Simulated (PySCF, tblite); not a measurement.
**C6H11ClGe: geometry, infrared bands and NMR shifts**

Wanted: the infrared bands and NMR shifts of C6H11ClGe (`C=C(C)[C@@H]1C[C@@H](Cl)[GeH2]1`), by calculation.

The runs use tblite 0.8.0 and PySCF 2.14.0, with density-fitted response routines of our own; the level of theory stands in each step. All values are computed, except where a source is named. Atoms are numbered from 0 throughout.

### Step 1. The molecule as given

19 atoms, charge 0, multiplicity 1; geometry from: force field or distance geometry start.

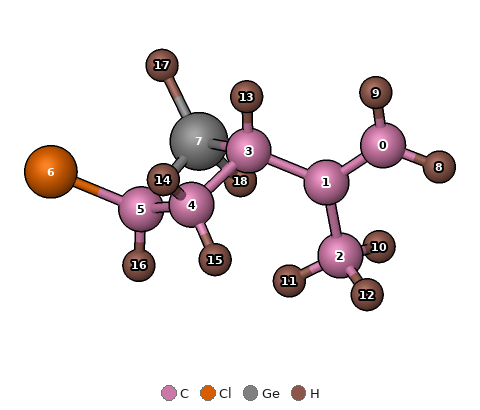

The starting geometry (carbon pink, chlorine orange, germanium grey, hydrogen brown), atoms numbered.

### Step 2. Relaxing the molecule with GFN2-xTB

Job settings and geometry (Å):

```
{"job": {"kind": "relax", "xc": "GFN2-xTB", "basis": "xTB"}, "charge": 0, "multiplicity": 1}
C     -2.202100     1.132600    -0.473000
C     -1.228700     0.276600    -0.199900
C     -1.571000    -1.169000     0.105000
C      0.214200     0.765500    -0.177500
C      1.169800    -0.071300    -1.032300
C      2.073600    -0.561000     0.090700
Cl     3.745500     0.062900    -0.048400
Ge     1.123700     0.365100     1.508800
H     -3.241400     0.805600    -0.490300
H     -2.005200     2.177700    -0.682900
H     -2.253600    -1.215400     0.984000
H     -0.683200    -1.779200     0.317300
H     -2.104900    -1.607100    -0.764000
H      0.315500     1.842100    -0.399500
H      1.706000     0.583800    -1.765900
H      0.672900    -0.916300    -1.548400
H      2.045000    -1.659800     0.223300
H      1.885400     1.574000     2.074000
H      0.328700    -0.597600     2.436300
```

Launch:

```sh
$ OMP_NUM_THREADS=1 python probes_run.py task.json out
```

The driver reads the jobs from task.json and runs them one after another.

The log of the run:

```text
step      E/eV     max force
  0    -676.25806    1.836
  1    -676.38754    0.739
  2    -676.46398    0.726
  3    -676.52218    0.646
  4    -676.57382    0.593
  5    -676.61557    0.391
  6    -676.64388    0.354
  7    -676.66301    0.382
  8    -676.67759    0.290
  9    -676.68544    0.154
 10    -676.68961    0.123
 11    -676.69231    0.114
 12    -676.69494    0.116
 13    -676.69736    0.104
 14    -676.69930    0.092
 15    -676.70069    0.096
 16    -676.70153    0.054
 17    -676.70198    0.043
 18    -676.70229    0.040
 19    -676.70262    0.042
 20    -676.70299    0.057
 21    -676.70335    0.052
 22    -676.70371    0.056
 23    -676.70410    0.066
 24    -676.70452    0.054
 25    -676.70495    0.066
 26    -676.70535    0.058
 27    -676.70574    0.050
 28    -676.70608    0.047
 29    -676.70634    0.045
 30    -676.70654    0.041
 31    -676.70671    0.036
 32    -676.70688    0.039
 33    -676.70705    0.035
 34    -676.70718    0.027
 35    -676.70729    0.025
 36    -676.70740    0.031
 37    -676.70753    0.033
 38    -676.70767    0.039
 39    -676.70781    0.031
 40    -676.70797    0.039
 41    -676.70814    0.045
 42    -676.70832    0.033
 43    -676.70848    0.033
 44    -676.70861    0.028
 45    -676.70876    0.041
 46    -676.70898    0.057
 47    -676.70925    0.060
 48    -676.70950    0.046
 49    -676.70967    0.034
 50    -676.70980    0.034
 51    -676.70995    0.036
 52    -676.71014    0.053
 53    -676.71035    0.055
 54    -676.71055    0.039
 55    -676.71070    0.028
 56    -676.71084    0.034
 57    -676.71099    0.038
 58    -676.71113    0.039
 59    -676.71124    0.027
 60    -676.71133    0.023
 61    -676.71140    0.020
 62    -676.71147    0.022
 63    -676.71154    0.019
 64    -676.71161    0.017
 65    -676.71166    0.017
 66    -676.71170    0.017
 67    -676.71176    0.019
 68    -676.71183    0.024
 69    -676.71197    0.028
 70    -676.71208    0.026
 71    -676.71223    0.031
 72    -676.71238    0.030
 73    -676.71255    0.029
 74    -676.71272    0.026
 75    -676.71289    0.030
 76    -676.71309    0.036
 77    -676.71336    0.044
 78    -676.71375    0.053
 79    -676.71430    0.065
 80    -676.71493    0.076
 81    -676.71056    0.327
 82    -676.71595    0.074
 83    -676.71638    0.047
 84    -676.71703    0.042
 85    -676.71827    0.092
 86    -676.71887    0.085
 87    -676.72039    0.061
 88    -676.72199    0.077
 89    -676.72315    0.113
 90    -676.72379    0.153
 91    -676.72564    0.140
 92    -676.72685    0.090
 93    -676.72867    0.072
 94    -676.72931    0.084
 95    -676.73100    0.106
 96    -676.73257    0.104
 97    -676.73434    0.101
 98    -676.73538    0.104
 99    -676.73627    0.104
100    -676.73711    0.085
101    -676.73835    0.080
102    -676.73941    0.089
103    -676.74108    0.081
104    -676.74210    0.084
105    -676.74311    0.069
106    -676.74397    0.059
107    -676.74458    0.064
108    -676.74499    0.063
109    -676.74540    0.051
110    -676.74588    0.042
111    -676.74639    0.049
112    -676.74684    0.047
113    -676.74731    0.052
114    -676.74790    0.054
115    -676.74840    0.050
116    -676.74918    0.068
117    -676.75024    0.093
118    -676.75173    0.110
119    -676.75343    0.100
120    -676.75509    0.087
121    -676.75634    0.091
122    -676.75593    0.122
123    -676.75755    0.062
124    -676.75801    0.059
125    -676.75993    0.078
126    -676.76073    0.091
127    -676.76193    0.075
128    -676.76331    0.058
129    -676.76402    0.063
130    -676.76492    0.053
131    -676.76557    0.058
132    -676.76620    0.059
133    -676.76681    0.069
134    -676.76755    0.062
135    -676.76821    0.058
136    -676.76875    0.062
137    -676.76926    0.073
138    -676.76982    0.055
139    -676.77045    0.058
140    -676.77113    0.058
141    -676.77178    0.058
142    -676.77235    0.054
143    -676.77284    0.047
144    -676.77334    0.057
145    -676.77389    0.052
146    -676.77443    0.044
147    -676.77476    0.043
148    -676.77504    0.041
149    -676.77535    0.053
150    -676.77569    0.056
151    -676.77600    0.032
152    -676.77621    0.022
153    -676.77635    0.027
154    -676.77644    0.030
155    -676.77650    0.024
156    -676.77654    0.017
157    -676.77656    0.015
158    -676.77659    0.016
159    -676.77663    0.018
160    -676.77668    0.019
161    -676.77674    0.019
162    -676.77680    0.018
163    -676.77686    0.017
164    -676.77691    0.019
165    -676.77697    0.025
166    -676.77701    0.022
167    -676.77704    0.016
168    -676.77708    0.013
169    -676.77711    0.011
170    -676.77715    0.013
171    -676.77718    0.011
172    -676.77720    0.009
```

Relaxation path: (not every step is listed)

| step | energy from step 0 (eV) | largest force (eV/Å) |
| --- | --- | --- |
| 0 | 0.0000 | 1.8364 |
| 1 | -0.1295 | 0.7393 |
| 2 | -0.2059 | 0.7264 |
| 3 | -0.2641 | 0.6456 |
| 4 | -0.3158 | 0.5932 |
| 5 | -0.3575 | 0.3914 |
| 6 | -0.3858 | 0.3542 |
| 7 | -0.4049 | 0.3816 |
| 8 | -0.4195 | 0.2903 |
| 23 | -0.4460 | 0.0657 |
| 38 | -0.4496 | 0.0390 |
| 53 | -0.4523 | 0.0555 |
| 68 | -0.4538 | 0.0239 |
| 83 | -0.4583 | 0.0473 |
| 98 | -0.4773 | 0.1040 |
| 113 | -0.4892 | 0.0520 |
| 128 | -0.5053 | 0.0584 |
| 143 | -0.5148 | 0.0470 |
| 158 | -0.5185 | 0.0164 |
| 167 | -0.5190 | 0.0163 |
| 168 | -0.5190 | 0.0133 |
| 169 | -0.5190 | 0.0114 |
| 170 | -0.5191 | 0.0135 |
| 171 | -0.5191 | 0.0114 |
| 172 | -0.5191 | 0.0094 |

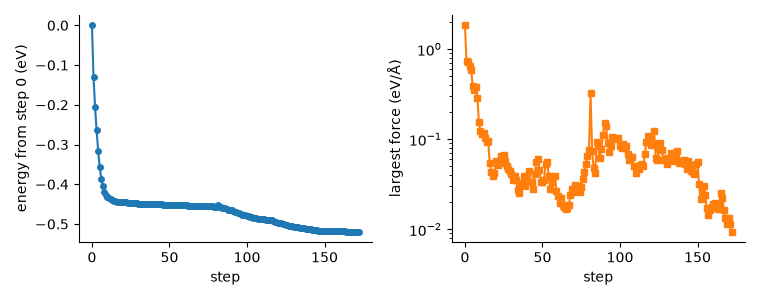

Energy and largest force along the relaxation.

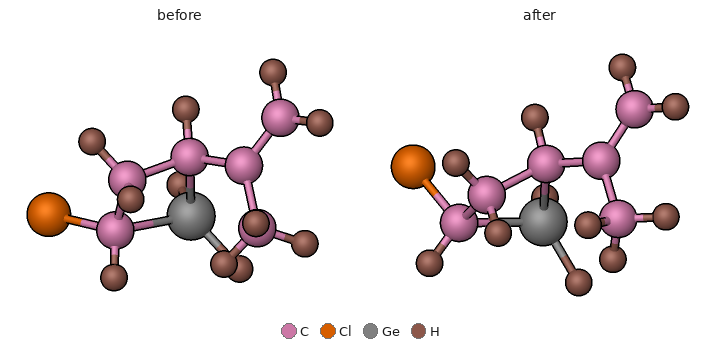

Before and after, at one scale.

Distances of close pairs at the start and the end, largest changes first:

| bond | before (Å) | after (Å) | change (Å) |
| --- | --- | --- | --- |
| C3–Ge7 | 1.957 | 2.026 | +0.068 |
| C5–Ge7 | 1.942 | 2.005 | +0.063 |
| C1–C3 | 1.524 | 1.486 | -0.038 |
| Ge7–H18 | 1.555 | 1.518 | -0.037 |
| C4–H14 | 1.120 | 1.090 | -0.030 |
| C2–H10 | 1.114 | 1.087 | -0.027 |
| Ge7–H17 | 1.537 | 1.509 | -0.027 |
| C2–H12 | 1.110 | 1.090 | -0.020 |

The final coordinates are the input of the step that follows.

### Step 3. Infrared spectrum with GFN2-xTB

Job settings and geometry (Å):

```
{"job": {"kind": "ir", "xc": "GFN2-xTB", "basis": "xTB"}, "charge": 0, "multiplicity": 1}
C     -2.154630     1.330481    -0.451304
C     -1.308905     0.333878    -0.225962
C     -1.783078    -1.070977    -0.004207
C      0.156478     0.567205    -0.144944
C      1.094516    -0.412131    -0.878740
C      2.326759    -0.397293     0.026107
Cl     3.401700     0.958357    -0.403588
Ge     1.198590     0.230827     1.559398
H     -3.220129     1.178150    -0.483799
H     -1.813621     2.339168    -0.613405
H     -2.842457    -1.085541     0.237586
H     -1.225932    -1.533130     0.812480
H     -1.633598    -1.670863    -0.902141
H      0.383413     1.588378    -0.460287
H      1.293991    -0.130978    -1.913296
H      0.682318    -1.421350    -0.870555
H      2.934110    -1.298858    -0.008951
H      1.778081     1.360215     2.376242
H      0.722590    -0.856286     2.506712
```

The log of the run:

```text
mode    cm-1     km/mol
  1      51.7      0.22
  2      66.4      0.90
  3     118.2      0.88
  4     155.0      0.51
  5     168.1      0.78
  6     201.6      0.55
  7     297.7      3.15
  8     368.6      6.62
  9     369.9      8.82
 10     415.9     13.71
 11     451.2      6.14
 12     500.9      7.74
 13     511.9     17.84
 14     538.4    178.19
 15     595.1     52.99
 16     656.4     28.80
 17     676.1     25.05
 18     717.8      4.29
 19     785.0    244.46
 20     880.6     25.53
 21     888.4     12.62
 22     941.0      1.00
 23     955.1      1.19
 24     990.2      2.31
 25    1025.8      4.30
 26    1037.0      3.62
 27    1054.2      3.48
 28    1084.9      2.86
 29    1107.2     13.11
 30    1168.0     20.80
 31    1197.9      9.94
 32    1251.9      1.75
 33    1282.1     13.04
 34    1306.2     10.14
 35    1394.1     11.53
 36    1424.6      3.51
 37    1464.7      5.71
 38    1479.8      3.24
 39    1486.7      4.79
 40    1706.7     26.43
 41    1836.0    302.71
 42    1951.2    490.85
 43    2940.0     34.57
 44    2963.1     21.39
 45    2979.4     25.83
 46    2981.7     47.27
 47    2990.7     17.28
 48    2999.8     31.10
 49    3047.6     26.70
 50    3101.6     20.67
 51    3125.6     52.96
```

Which atoms move in the most intense modes:

| cm⁻¹ | km/mol | atoms |
| --- | --- | --- |
| 538 | 178.2 | H18 54 %, H17 24 % |
| 595 | 53.0 | C3 27 %, C5 14 % |
| 785 | 244.5 | H18 46 %, H17 46 % |
| 1836 | 302.7 | H18 76 %, H17 23 % |
| 1951 | 490.9 | H17 76 %, H18 23 % |
| 2940 | 34.6 | H13 92 % |
| 2982 | 47.3 | H11 72 % |
| 3126 | 53.0 | H8 48 %, H9 42 % |

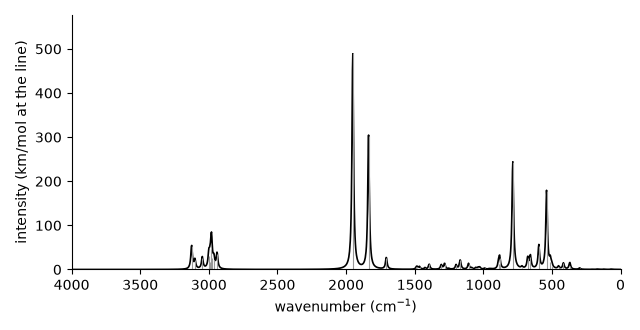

The infrared spectrum from these modes, unscaled. Lines are broadened to a width of 14 cm⁻¹ (Lorentzian).

### Step 4. Nuclear shieldings: PBE0/pcSseg-1

Same as in step 3 but for these lines:

```diff
@@ -1,2 +1,2 @@
-{"job": {"kind": "ir", "xc": "GFN2-xTB", "basis": "xTB"}, "charge": 0, "multiplicity": 1}
+{"job": {"kind": "nmr", "xc": "PBE0", "basis": "pcSseg-1"}, "charge": 0, "multiplicity": 1}
 C     -2.154630     1.330481    -0.451304
```

Method: GIAO PBE0/pcSseg-1 NMR shielding, non-relativistic, gas phase.

The log of the run:

```text
coarse grid: 72008 points
cycle   1  E = -2771.3522911821  dE =  2.481e-01  |g| = 9.342e-01  |ddm| = 4.113e+00
cycle   2  E = -2771.3156396068  dE =  3.665e-02  |g| = 9.850e-01  |ddm| = 1.292e+00
cycle   3  E = -2771.4408841534  dE = -1.252e-01  |g| = 1.008e-01  |ddm| = 8.428e-01
cycle   4  E = -2771.4426568208  dE = -1.773e-03  |g| = 3.906e-02  |ddm| = 1.412e-01
cycle   5  E = -2771.4430326458  dE = -3.758e-04  |g| = 7.717e-03  |ddm| = 4.372e-02
cycle   6  E = -2771.4430449005  dE = -1.225e-05  |g| = 3.401e-03  |ddm| = 1.205e-02
cycle   7  E = -2771.4430476098  dE = -2.709e-06  |g| = 1.148e-03  |ddm| = 4.080e-03
final grid: 151128 points
cycle   8  E = -2771.4430527222  dE =  4.693e-07  |g| = 1.891e-03  |ddm| = 3.848e-03
cycle   9  E = -2771.4430508114  dE =  1.911e-06  |g| = 3.324e-03  |ddm| = 4.625e-03
cycle  10  E = -2771.4430536254  dE = -2.814e-06  |g| = 2.047e-04  |ddm| = 2.984e-03
cycle  11  E = -2771.4430536356  dE = -1.023e-08  |g| = 2.516e-05  |ddm| = 2.335e-04
cycle  12  E = -2771.4430536358  dE = -1.210e-10  |g| = 4.756e-06  |ddm| = 2.948e-05
converged SCF energy = -2771.4430536358

GIAO shielding tensors (ppm)
atom      isotropic    diamagn.    paramagn.     s11        s22        s33       span
  0 C       71.371     250.420    -179.049    -27.875    100.551    141.437    169.312
  1 C       34.577     256.672    -222.095    -88.733     33.080    159.385    248.118
  2 C      163.632     246.532     -82.900    149.919    157.523    183.454     33.535
  3 C      137.052     247.465    -110.414    102.360    148.142    160.653     58.294
  4 C      143.924     246.661    -102.737    118.052    148.625    165.095     47.043
  5 C      133.124     252.406    -119.281    111.997    136.886    150.490     38.493
  6 Cl     811.180    1146.700    -335.521    584.556    801.117   1047.866    463.309
  7 Ge    1416.937    2755.532   -1338.596   1309.354   1417.687   1523.770    214.416
  8 H       26.808      29.745      -2.937     24.006     24.870     31.548      7.542
  9 H       26.555      31.260      -4.705     23.490     24.730     31.444      7.954
 10 H       29.734      28.925       0.809     25.642     28.035     35.524      9.882
 11 H       29.834      30.302      -0.468     24.728     31.427     33.348      8.620
 12 H       29.592      29.077       0.515     25.503     28.345     34.927      9.424
 13 H       27.464      32.363      -4.899     23.185     27.806     31.400      8.214
 14 H       29.475      30.180      -0.705     25.159     27.632     35.634     10.475
 15 H       28.818      31.742      -2.924     24.386     28.887     33.181      8.796
 16 H       27.757      30.639      -2.882     21.181     28.403     33.688     12.507
 17 H       26.835      29.073      -2.238     20.454     22.106     37.944     17.491
 18 H       26.419      29.013      -2.594     20.498     22.147     36.611     16.113
```

Wall time 55 s (1 thread of Arm Neoverse V1, shared host); peak memory 0.94 GiB.

The references, computed at this level on geometries of the same kind, shield at (ppm): 1H TMS 31.72, 13C TMS 186.9, 73Ge GeMe4 1331, 35Cl HCl 950. Their shielding less the atom's gives the shift. The references are single molecules in the gas phase. Atoms listed in one row are averaged.

| atoms | environment | σ (ppm) | δ (ppm) |
| --- | --- | --- | --- |
| C1 | fully substituted alkene carbon | 34.6 | 152.3 |
| C0 | terminal =CH2 carbon | 71.4 | 115.6 |
| C5 | sp3 CH bonded to Cl and Ge | 133.1 | 53.8 |
| C3 | allylic sp3 CH bonded to Ge | 137.1 | 49.9 |
| C4 | sp3 CH2 in a ring | 143.9 | 43.0 |
| C2 | allylic methyl carbon | 163.6 | 23.3 |
| H18 | hydrogen on a germanium bonded to 2 C, in a 4-membered ring | 26.42 | 5.30 |
| H9 | hydrogen on a terminal =CH2 carbon | 26.55 | 5.16 |
| H8 | hydrogen on a terminal =CH2 carbon | 26.81 | 4.91 |
| H17 | hydrogen on a germanium bonded to 2 C, in a 4-membered ring | 26.83 | 4.88 |
| H13 | hydrogen on an allylic sp3 CH bonded to Ge | 27.46 | 4.25 |
| H16 | hydrogen on an sp3 CH bonded to Cl and Ge | 27.76 | 3.96 |
| H15 | hydrogen on an sp3 CH2 in a ring | 28.82 | 2.90 |
| H14 | hydrogen on an sp3 CH2 in a ring | 29.47 | 2.24 |
| H10, H11, H12 | hydrogen on an allylic methyl carbon | 29.72 | 2.00 |
| Cl6 | chlorine bonded to C | 811 | 139 |
| Ge7 | germanium bonded to 2 C, 2 H, in a 4-membered ring | 1417 | -86 |

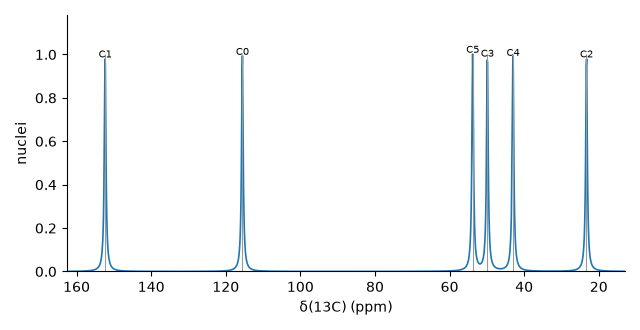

13C lines at the computed shifts, without couplings. Lines are broadened to a width of 0.52 ppm (Lorentzian).

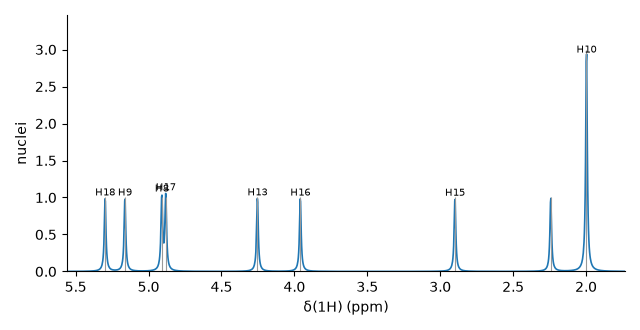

1H lines at the computed shifts, without couplings. Lines are broadened to a width of 0.01 ppm (Lorentzian).

Charges from the same density, by scheme (e):

| atoms | Mulliken | IAO | Hirshfeld | ESP fit |
| --- | --- | --- | --- | --- |
| C0 | -0.06 | -0.35 | -0.12 | -0.63 |
| C1 | -0.34 | 0.03 | 0.01 | 0.33 |
| C2 | -0.16 | -0.42 | -0.12 | -0.48 |
| C3 | -0.43 | -0.32 | -0.09 | -0.27 |
| C4 | -0.06 | -0.26 | -0.09 | -0.11 |
| C5 | -0.46 | -0.33 | -0.08 | -0.33 |
| Cl6 | -0.12 | -0.11 | -0.07 | -0.13 |
| Ge7 | 0.48 | 0.59 | 0.33 | 0.34 |

Mulliken charges:

C0 -0.06; C1 -0.34; C2 -0.16; C3 -0.43; C4 -0.06; C5 -0.46; Cl6 -0.12; Ge7 0.48; H8 0.10; H9 0.10; H10 0.12; H11 0.13; H12 0.14; H13 0.13; H14 0.14; H15 0.13; H16 0.15; H17 0.02; H18 -0.01

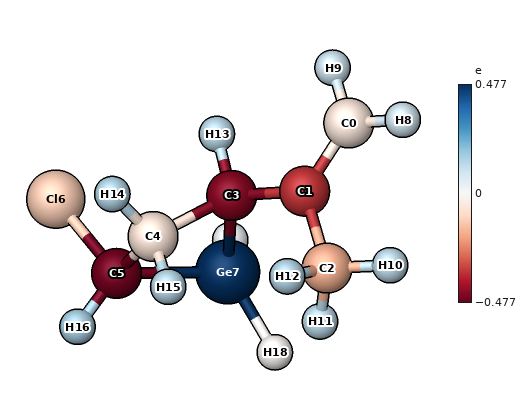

Mulliken charges, as colours on the atoms.

Mayer bond orders: C0–C1 1.98, C1–C2 1.04, C1–C3 1.00, C3–C4 0.94, C4–C5 0.95, C5–Cl6 0.95, C5–Ge7 0.84, Ge7–C3 0.90.

Ring of atoms C3, C4, C5, Ge7: NICS(0) -1.2, NICS(1) -1.3, NICS(1)zz 3.5 ppm (means of both faces).

### Step 5. What came out

```
                                                              quantity                                                     value
                             strongest single infrared mode (GFN2-xTB)                                     1951 cm⁻¹, 491 km/mol
                                          zero-point energy (GFN2-xTB)                                             91.0 kcal/mol
                                13C shifts against TMS (PBE0/pcSseg-1)                  152.3, 115.6, 53.8, 49.9, 43.0, 23.3 ppm
1H shifts against TMS (PBE0/pcSseg-1, means over atoms taken as alike)  5.30, 5.16, 4.91, 4.88, 4.25, 3.96, 2.90, 2.24, 2.00 ppm
                               35Cl shifts against HCl (PBE0/pcSseg-1)                                                   139 ppm
                             73Ge shifts against GeMe4 (PBE0/pcSseg-1)                                                   -86 ppm
```

In words: Over 172 steps the energy fell by 0.519 eV; of the close pairs, C3–Ge7 changed most, 1.957 to 2.026 Å. All 51 modes are real, so the xTB geometry is a minimum. The strongest single mode, at 1951 cm⁻¹, moves mainly H17. Unscaled tight-binding wavenumbers are off by several per cent, some by more. Its intensities can rank the bands wrongly. C1 (fully substituted alkene carbon) lies farthest downfield among carbon, at 152.3 ppm; as expected for a trigonal carbon in a double bond. At PBE0/pcSseg-1: The widest tensor belongs to Cl6: span 463 ppm, with a paramagnetic part of -336 ppm. Spin-orbit coupling is left out, which matters for shieldings and couplings at and beside the heavy atoms.
